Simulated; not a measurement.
# H₂SSiTe: an energy map over bond length Si1–H4 and bond length Si1–H5

A grid of calculations on H₂SSiTe, SMILES [SiH2]1S[Te]1, to see where the energy is lowest and how it rises around there.

Method: RHF-MP2, frozen core/def2-TZVP; program: unnamed code.

### Step 1. Where the work starts

5 atoms, charge 0, spin multiplicity 1.

Atoms are counted from 1 here; the program's logs count them from 0.

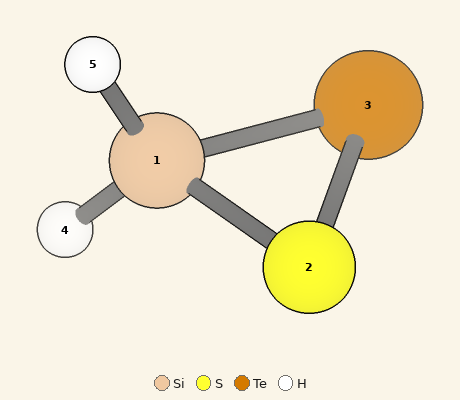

Start geometry, drawn with silicon light orange, sulfur yellow, tellurium orange, hydrogen white; atoms are numbered from 1 in the order of the file.

Coordinates:

```xyz
5
charge 0, multiplicity 1
Si   -0.29230    0.22472   -0.24128
S    -0.08139   -0.79607    1.61958
Te    1.97247   -0.74241    0.10760
H    -1.16870   -0.40246   -1.28221
H    -0.43010    1.71622   -0.20370
```

This geometry comes from a loose relaxation at PBE in a small basis, which is not shown.

### Step 2. Relaxing the molecule

Contents of input.yaml:

```yaml
crystal:
  periodic: [false, false, false]
  atoms:
    - { symbol: Si, position_ang: [-0.292302, 0.224722, -0.241278] }
    - { symbol: S, position_ang: [-0.081387, -0.796067, 1.619584] }
    - { symbol: Te, position_ang: [1.972472, -0.742409, 0.107603] }
    - { symbol: H, position_ang: [-1.168698, -0.402462, -1.282205] }
    - { symbol: H, position_ang: [-0.430095, 1.716216, -0.203704] }
basis:
  gaussian: { orbitals: def2-TZVP }
hamiltonian:
  xc: hf
output:
  forces: true
correlation:
  method: mp2
relax:
  f_tol: 0.003
  max_steps: 120
```

Started as:

```console
> dft run input.yaml --threads 1 --pin off --max-ram 2560MiB --backend cpu --events-out ev --progress --plain --runs-dir out
```

What it wrote:

```text
Warning: RAYON_NUM_THREADS=1 ignored (pool sized by the plan → 1); use --threads N
The last accepted step is kept in <dir> (removed where the run ends without a failure and the disk answers)
Engine: dft, aarch64-unknown-linux-gnu
Functional definition: HF
  exchange = exact_x
  correlation = 0
these checks for a lower state are left out or cut short: cluster_reference
1123 factors; integrals over basis functions are off by at most 3.7e-4 eV
mean field evaluation 1: about -25977.0169 eV, gradient 1.4e1 eV
mean field evaluation 2: about -25977.3236 eV, gradient 1.5e1 eV
mean field evaluation 4: about -25978.2867 eV, gradient 2.7e0 eV
mean field evaluation 8: about -25978.3211 eV, gradient 1.1e-3 eV
mean field evaluation 16: about -25971.6422 eV, gradient 1.7e1 eV
mean field -25978.32113288 eV, -954.6856928949 hartree, gradient 3.0e-6 eV, S^2 0.000000; 1 other end points of the search recorded, 0 dependent functions left out
14 core orbitals not correlated: weight in the atoms' cores, before any rotation towards them, 1.000 or more for the frozen orbitals, at most 0.000 for the correlated occupied ones
reference -25978.32113288 eV, -954.6856928949 hartree; 14, 14 occupied and 108, 108 virtual orbitals, 1123 factors
second order -20.18307586 eV of doubles, -0.00000000 eV of singles
the calculation of the forces begins
relax step   1: F+E_penalty+E_count = -25998.50420874 eV  Δ(F+E_penalty+E_count) = +0.000e0 eV  max|allowed force component| = 8.313e-1 eV/Å  Δτ_max = 0.0000 Å  (106 SCF iters, accepted)
these checks for a lower state are left out or cut short: starts, cluster_reference, orbital_swaps, neighbouring_geometries, increment
1123 factors; integrals over basis functions are off by at most 3.3e-4 eV
mean field evaluation 32: about -25978.3615 eV, gradient 1.7e-6 eV
mean field -25978.36148985 eV, -954.6871759861 hartree, gradient 9.3e-7 eV, S^2 0.000000; 0 other end points of the search recorded, 0 dependent functions left out
14 core orbitals not correlated: weight in the atoms' cores, before any rotation towards them, 1.000 or more for the frozen orbitals, at most 0.000 for the correlated occupied ones
reference -25978.36148985 eV, -954.6871759861 hartree; 14, 14 occupied and 108, 108 virtual orbitals, 1123 factors
second order -20.17807721 eV of doubles, -0.00000000 eV of singles
the calculation of the forces begins
relax step   2: F+E_penalty+E_count = -25998.53956706 eV  Δ(F+E_penalty+E_count) = -3.536e-2 eV  max|allowed force component| = 6.347e-1 eV/Å  Δτ_max = 0.0701 Å  (70 SCF iters, accepted)
these checks for a lower state are left out or cut short: starts, cluster_reference, orbital_swaps, neighbouring_geometries, increment
1123 factors; integrals over basis functions are off by at most 3.4e-4 eV
mean field -25978.37955135 eV, -954.6878397339 hartree, gradient 9.2e-7 eV, S^2 0.000000; 0 other end points of the search recorded, 0 dependent functions left out
14 core orbitals not correlated: weight in the atoms' cores, before any rotation towards them, 1.000 or more for the frozen orbitals, at most 0.000 for the correlated occupied ones
reference -25978.37955135 eV, -954.6878397339 hartree; 14, 14 occupied and 108, 108 virtual orbitals, 1123 factors
second order -20.17324315 eV of doubles, -0.00000000 eV of singles
the calculation of the forces begins
relax step   3: F+E_penalty+E_count = -25998.55279450 eV  Δ(F+E_penalty+E_count) = -1.323e-2 eV  max|allowed force component| = 5.415e-2 eV/Å  Δτ_max = 0.0262 Å  (70 SCF iters, accepted)
these checks for a lower state are left out or cut short: starts, cluster_reference, orbital_swaps, neighbouring_geometries, increment
1123 factors; integrals over basis functions are off by at most 3.4e-4 eV
mean field evaluation 64: about -25978.3804 eV, gradient 9.3e-7 eV
mean field -25978.38035473 eV, -954.6878692575 hartree, gradient 9.3e-7 eV, S^2 0.000000; 0 other end points of the search recorded, 0 dependent functions left out
14 core orbitals not correlated: weight in the atoms' cores, before any rotation towards them, 1.000 or more for the frozen orbitals, at most 0.000 for the correlated occupied ones
reference -25978.38035473 eV, -954.6878692575 hartree; 14, 14 occupied and 108, 108 virtual orbitals, 1123 factors
second order -20.17263564 eV of doubles, -0.00000000 eV of singles
the calculation of the forces begins
relax step   4: F+E_penalty+E_count = -25998.55299037 eV  Δ(F+E_penalty+E_count) = -1.959e-4 eV  max|allowed force component| = 1.281e-2 eV/Å  Δτ_max = 0.0050 Å  (69 SCF iters, accepted)
these checks for a lower state are left out or cut short: starts, cluster_reference, orbital_swaps, neighbouring_geometries, increment
1123 factors; integrals over basis functions are off by at most 3.4e-4 eV
mean field -25978.38058360 eV, -954.6878776685 hartree, gradient 9.3e-7 eV, S^2 0.000000; 0 other end points of the search recorded, 0 dependent functions left out
14 core orbitals not correlated: weight in the atoms' cores, before any rotation towards them, 1.000 or more for the frozen orbitals, at most 0.000 for the correlated occupied ones
reference -25978.38058360 eV, -954.6878776685 hartree; 14, 14 occupied and 108, 108 virtual orbitals, 1123 factors
second order -20.17241417 eV of doubles, -0.00000000 eV of singles
the calculation of the forces begins
relax step   5: F+E_penalty+E_count = -25998.55299777 eV  Δ(F+E_penalty+E_count) = -7.398e-6 eV  max|allowed force component| = 1.276e-3 eV/Å  Δτ_max = 0.0008 Å  (70 SCF iters, accepted)
these checks for a lower state are left out or cut short: cluster_reference
1123 factors; integrals over basis functions are off by at most 3.4e-4 eV
mean field evaluation 96: about -25978.3729 eV, gradient 6.8e-1 eV
mean field -25978.38058360 eV, -954.6878776685 hartree, gradient 9.3e-7 eV, S^2 0.000000; 1 other end points of the search recorded, 0 dependent functions left out
14 core orbitals not correlated: weight in the atoms' cores, before any rotation towards them, 1.000 or more for the frozen orbitals, at most 0.000 for the correlated occupied ones
reference -25978.38058360 eV, -954.6878776685 hartree; 14, 14 occupied and 108, 108 virtual orbitals, 1123 factors
second order -20.17241417 eV of doubles, -0.00000000 eV of singles
the calculation of the forces begins
Total energy: -25998.55299777 eV, -955.4292002157 hartree
Atom 0 at    -0.287980     0.224464    -0.243730 Å, force     0.000674    -0.000326     0.000178 eV/Å
Atom 1 at    -0.069208    -0.784963     1.589430 Å, force     0.000317    -0.000520     0.000805 eV/Å
Atom 2 at     1.931858    -0.731874     0.114722 Å, force    -0.001276     0.000572    -0.000251 eV/Å
Atom 3 at    -1.150701    -0.396113    -1.260788 Å, force    -0.000022    -0.000336    -0.000606 eV/Å
Atom 4 at    -0.423978     1.688487    -0.199634 Å, force     0.000307     0.000609    -0.000126 eV/Å
Dipole moment:    -0.095232     0.178454    -0.285347 e Å
Checks for a lower state left out: cluster_reference
```

Run time: 48 s. Hardware: 1 thread of Arm Neoverse V2, shared host; peak memory 0.37 GiB.

Relaxation path:

| step | energy from step 1 (eV) | largest force component (eV/Å) |
| --- | --- | --- |
| 1 | 0.0000 | 0.8313 |
| 2 | -0.0354 | 0.6347 |
| 3 | -0.0486 | 0.0541 |
| 4 | -0.0488 | 0.0128 |
| 5 | -0.0488 | 0.0013 |

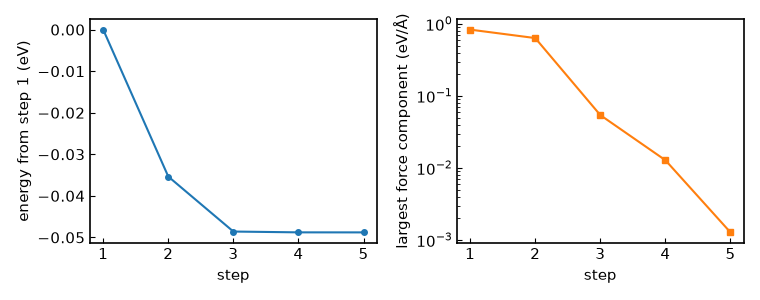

Energy and force, step by step.

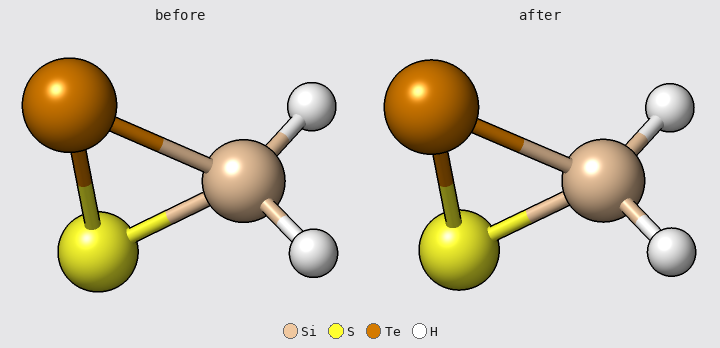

Before and after, at one scale.

Distances of close pairs at the start and the end, largest changes first:

| bond | before (Å) | after (Å) | change (Å) |
| --- | --- | --- | --- |
| S2–Te3 | 2.551 | 2.486 | -0.065 |
| Si1–Te3 | 2.487 | 2.444 | -0.044 |
| Si1–S2 | 2.133 | 2.104 | -0.029 |
| Si1–H4 | 1.498 | 1.471 | -0.027 |
| Si1–H5 | 1.498 | 1.471 | -0.027 |

### Step 3. Plan of the scan

- bond length Si1–H4: 7 values from 1.294 to 1.839 Å
- bond length Si1–H5: 7 values from 1.265 to 2.059 Å

Nothing else is relaxed (all other coordinates rigid). Energies count from the relaxed molecule at the same level.

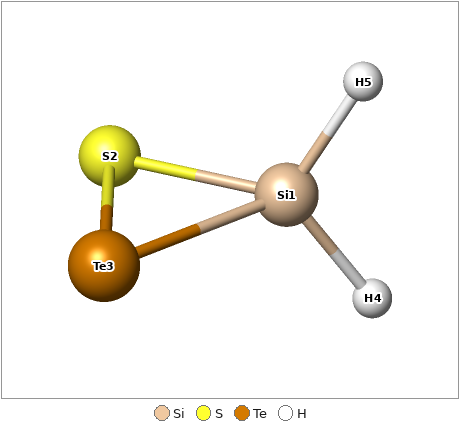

The geometry at bond length Si1–H4 = 1.567 Å, bond length Si1–H5 = 1.530 Å.

Of the runs on the grid, 3 are shown in the steps below; the others differ only in the two coordinates.

### Step 4. Point bond length Si1–H4 = 1.476 Å, bond length Si1–H5 = 1.530 Å

Contents of input.yaml:

```yaml
crystal:
  periodic: [false, false, false]
  atoms:
    - { symbol: Si, position_ang: [-0.28798, 0.224464, -0.24373] }
    - { symbol: S, position_ang: [-0.069208, -0.784963, 1.58943] }
    - { symbol: Te, position_ang: [1.931858, -0.731874, 0.114722] }
    - { symbol: H, position_ang: [-1.15364, -0.398227, -1.264253] }
    - { symbol: H, position_ang: [-0.429434, 1.74722, -0.197865] }
basis:
  gaussian: { orbitals: def2-TZVP }
hamiltonian:
  xc: hf
output:
  forces: true
correlation:
  method: mp2
```

Started as:

```console
> dft run input.yaml --threads 1 --pin off --max-ram 2560MiB --backend cpu --events-out ev --progress --plain --runs-dir out
```

What it wrote:

```text
Warning: RAYON_NUM_THREADS=1 ignored (pool sized by the plan → 1); use --threads N
[... 4 set-up lines as earlier in the session ...]
1019 factors; integrals over basis functions are off by at most 1.4e-3 eV
mean field evaluation 1: about -25977.1058 eV, gradient 1.4e1 eV
mean field evaluation 2: about -25977.3790 eV, gradient 1.4e1 eV
mean field evaluation 4: about -25978.3088 eV, gradient 2.7e0 eV
mean field evaluation 8: about -25978.3392 eV, gradient 2.1e-1 eV
mean field -25978.33977805 eV, -954.6863780922 hartree, gradient 3.0e-6 eV, S^2 0.000000; 0 other end points of the search recorded, 0 dependent functions left out
14 core orbitals not correlated: weight in the atoms' cores, before any rotation towards them, 1.000 or more for the frozen orbitals, at most 0.000 for the correlated occupied ones
reference -25978.33977805 eV, -954.6863780922 hartree; 14, 14 occupied and 108, 108 virtual orbitals, 1019 factors
second order -20.18201128 eV of doubles, -0.00000000 eV of singles
the calculation of the forces begins
mean field evaluation 16: about -25977.9752 eV, gradient 1.7e0 eV
Total energy: -25998.52178933 eV, -955.4280533268 hartree
Atom 0 at    -0.287980     0.224464    -0.243730 Å, force    -0.125515     0.931571    -0.018327 eV/Å
Atom 1 at    -0.069208    -0.784963     1.589430 Å, force    -0.009951     0.007641    -0.004573 eV/Å
Atom 2 at     1.931858    -0.731874     0.114722 Å, force    -0.000989     0.005415    -0.006581 eV/Å
Atom 3 at    -1.153640    -0.398227    -1.264253 Å, force     0.052555     0.057013     0.067108 eV/Å
Atom 4 at    -0.429434     1.747220    -0.197865 Å, force     0.083900    -1.001640    -0.037627 eV/Å
Dipole moment:    -0.090041     0.164713    -0.282553 e Å
```

Run time: 6.7 s. Hardware: 1 thread of Arm Neoverse V2, shared host; peak memory 0.33 GiB.

That is 3.0 kJ/mol from the zero.

### Step 5. Grid point bond length Si1–H4 = 1.567 Å, bond length Si1–H5 = 1.530 Å

input.yaml, as its differences from that of step 4:

```diff
@@ -6,3 +6,3 @@
     - { symbol: Te, position_ang: [1.931858, -0.731874, 0.114722] }
-    - { symbol: H, position_ang: [-1.15364, -0.398227, -1.264253] }
+    - { symbol: H, position_ang: [-1.20701, -0.436618, -1.327171] }
     - { symbol: H, position_ang: [-0.429434, 1.74722, -0.197865] }
```

Started as:

```console
> dft run input.yaml --threads 1 --pin off --max-ram 2560MiB --backend cpu --events-out ev --progress --plain --runs-dir out
```

What it wrote:

```text
Warning: RAYON_NUM_THREADS=1 ignored (pool sized by the plan → 1); use --threads N
[... 4 set-up lines as earlier in the session ...]
1021 factors; integrals over basis functions are off by at most 1.4e-3 eV
mean field evaluation 1: about -25977.0088 eV, gradient 1.4e1 eV
mean field evaluation 2: about -25977.2816 eV, gradient 1.4e1 eV
mean field evaluation 4: about -25978.2157 eV, gradient 2.7e0 eV
mean field evaluation 8: about -25978.2464 eV, gradient 2.1e-1 eV
mean field evaluation 16: about -25949.7485 eV, gradient 3.7e1 eV
mean field -25978.24709272 eV, -954.6829719692 hartree, gradient 3.0e-6 eV, S^2 0.000000; 1 other end points of the search recorded, 0 dependent functions left out
14 core orbitals not correlated: weight in the atoms' cores, before any rotation towards them, 1.000 or more for the frozen orbitals, at most 0.000 for the correlated occupied ones
reference -25978.24709272 eV, -954.6829719692 hartree; 14, 14 occupied and 108, 108 virtual orbitals, 1021 factors
second order -20.19669787 eV of doubles, -0.00000000 eV of singles
the calculation of the forces begins
Total energy: -25998.44379059 eV, -955.4251869261 hartree
Atom 0 at    -0.287980     0.224464    -0.243730 Å, force    -0.916815     0.321044    -0.961671 eV/Å
Atom 1 at    -0.069208    -0.784963     1.589430 Å, force    -0.026010     0.014631    -0.013567 eV/Å
Atom 2 at     1.931858    -0.731874     0.114722 Å, force    -0.001452     0.008172    -0.017566 eV/Å
Atom 3 at    -1.207010    -0.436618    -1.327171 Å, force     0.876046     0.665627     1.044038 eV/Å
Atom 4 at    -0.429434     1.747220    -0.197865 Å, force     0.068231    -1.009474    -0.051234 eV/Å
Dipole moment:    -0.074342     0.169074    -0.266456 e Å
```

Run time: 7.1 s. Hardware: 1 thread of Arm Neoverse V2, shared host; peak memory 0.33 GiB.

Energy on the map's scale: 11 kJ/mol.

### Step 6. Point bond length Si1–H4 = 1.567 Å, bond length Si1–H5 = 2.059 Å

input.yaml, as its differences from that of step 5:

```diff
@@ -7,3 +7,3 @@
     - { symbol: H, position_ang: [-1.20701, -0.436618, -1.327171] }
-    - { symbol: H, position_ang: [-0.429434, 1.74722, -0.197865] }
+    - { symbol: H, position_ang: [-0.478342, 2.273716, -0.182007] }
 basis:
```

Started as:

```console
> dft run input.yaml --threads 1 --pin off --max-ram 2560MiB --backend cpu --events-out ev --progress --plain --runs-dir out
```

What it wrote:

```text
Warning: RAYON_NUM_THREADS=1 ignored (pool sized by the plan → 1); use --threads N
[... 4 set-up lines as earlier in the session ...]
1023 factors; integrals over basis functions are off by at most 8.4e-4 eV
mean field evaluation 1: about -25975.2933 eV, gradient 1.4e1 eV
mean field evaluation 2: about -25975.5672 eV, gradient 1.5e1 eV
mean field evaluation 4: about -25976.5346 eV, gradient 2.7e0 eV
mean field evaluation 8: about -25976.5703 eV, gradient 2.3e-1 eV
mean field evaluation 16: about -25976.5711 eV, gradient 1.4e-6 eV
mean field -25976.57114424 eV, -954.6213819983 hartree, gradient 1.5e-6 eV, S^2 0.000000; 1 other end points of the search recorded, 0 dependent functions left out
14 core orbitals not correlated: weight in the atoms' cores, before any rotation towards them, 1.000 or more for the frozen orbitals, at most 0.000 for the correlated occupied ones
reference -25976.57114424 eV, -954.6213819983 hartree; 14, 14 occupied and 108, 108 virtual orbitals, 1023 factors
second order -20.33116430 eV of doubles, -0.00000000 eV of singles
the calculation of the forces begins
Total energy: -25996.90230853 eV, -955.3685385054 hartree
Atom 0 at    -0.287980     0.224464    -0.243730 Å, force    -0.988362     2.658537    -0.763339 eV/Å
Atom 1 at    -0.069208    -0.784963     1.589430 Å, force    -0.115897     0.078133    -0.038113 eV/Å
Atom 2 at     1.931858    -0.731874     0.114722 Å, force     0.014206     0.053842    -0.071472 eV/Å
Atom 3 at    -1.207010    -0.436618    -1.327171 Å, force     0.817473     0.749658     1.019747 eV/Å
Atom 4 at    -0.478342     2.273716    -0.182007 Å, force     0.272579    -3.540170    -0.146823 eV/Å
Dipole moment:    -0.028622     0.018937    -0.247393 e Å
```

Wall time 7.1 s (1 thread of Arm Neoverse V2, shared host); peak memory 0.33 GiB.

On the map this point reads 159 kJ/mol.

### Step 7. The map

49 points were computed. Energies in kJ/mol, from the relaxed molecule at the same level:

| bond length Si1–H5 (Å) ↓, bond length Si1–H4 (Å) → | 1.294 | 1.385 | 1.476 | 1.567 | 1.657 | 1.748 | 1.839 |
| --- | --- | --- | --- | --- | --- | --- | --- |
| 2.059 | 190 | 160 | 152 | 159 | 177 | 200 | 228 |
| 1.927 | 144 | 114 | 107 | 114 | 131 | 155 | 183 |
| 1.795 | 101 | 71 | 63 | 71 | 88 | 112 | 140 |
| 1.662 | 64 | 34 | 26 | 34 | 51 | 75 | 103 |
| 1.530 | 41 | 11 | 3 | 11 | 28 | 52 | 80 |
| 1.397 | 44 | 14 | 6 | 13 | 31 | 55 | 83 |
| 1.265 | 93 | 63 | 54 | 62 | 79 | 103 | 131 |

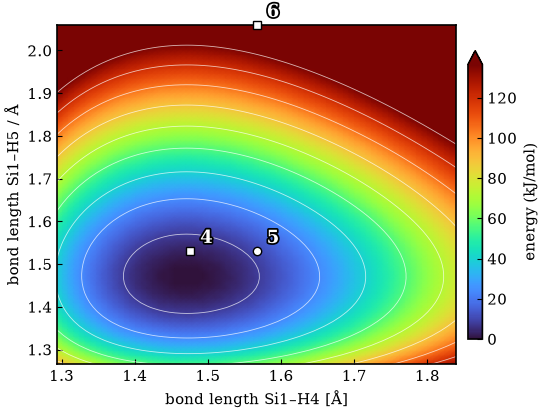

The map; numbers mark the steps of this session that print a point's run. In the figure: a smooth colour map, one colour for all values above the top of the scale. Between grid points the surface is interpolated.

The dipole moment (D) at each point:

| bond length Si1–H5 (Å) ↓, bond length Si1–H4 (Å) → | 1.294 | 1.385 | 1.476 | 1.567 | 1.657 | 1.748 | 1.839 |
| --- | --- | --- | --- | --- | --- | --- | --- |
| 2.059 | 1.39 | 1.33 | 1.27 | 1.20 | 1.13 | 1.05 | 0.98 |
| 1.927 | 1.45 | 1.40 | 1.33 | 1.26 | 1.19 | 1.12 | 1.05 |
| 1.795 | 1.54 | 1.48 | 1.42 | 1.35 | 1.28 | 1.20 | 1.14 |
| 1.662 | 1.65 | 1.59 | 1.52 | 1.45 | 1.38 | 1.31 | 1.24 |
| 1.530 | 1.76 | 1.70 | 1.63 | 1.56 | 1.48 | 1.41 | 1.35 |
| 1.397 | 1.87 | 1.80 | 1.73 | 1.66 | 1.58 | 1.51 | 1.44 |
| 1.265 | 1.96 | 1.89 | 1.82 | 1.75 | 1.67 | 1.60 | 1.53 |

### Step 8. Outcome

| quantity | value |
| --- | --- |
| lowest point | bond length Si1–H4 = 1.476 Å, bond length Si1–H5 = 1.530 Å, 3.0 kJ/mol |
| highest computed point | bond length Si1–H4 = 1.839 Å, bond length Si1–H5 = 2.059 Å, 225 kJ/mol above the lowest |
| dipole moment (D) | 0.98 at bond length Si1–H4 = 1.839 Å, bond length Si1–H5 = 2.059 Å to 1.96 at bond length Si1–H4 = 1.294 Å, bond length Si1–H5 = 1.265 Å; 1.63 at the lowest point |
| time for the whole task | 6.5 min on 1 thread, shared host |

In words: The lowest computed point is at bond length Si1–H4 = 1.476 Å, bond length Si1–H5 = 1.530 Å, 3.0 kJ/mol from the relaxed molecule at the same level. The grid shows no other well, apart from its symmetry copies. The highest computed point, bond length Si1–H4 = 1.839 Å, bond length Si1–H5 = 2.059 Å, lies 225 kJ/mol above the lowest. Round the minimum the two coordinates are nearly uncoupled.
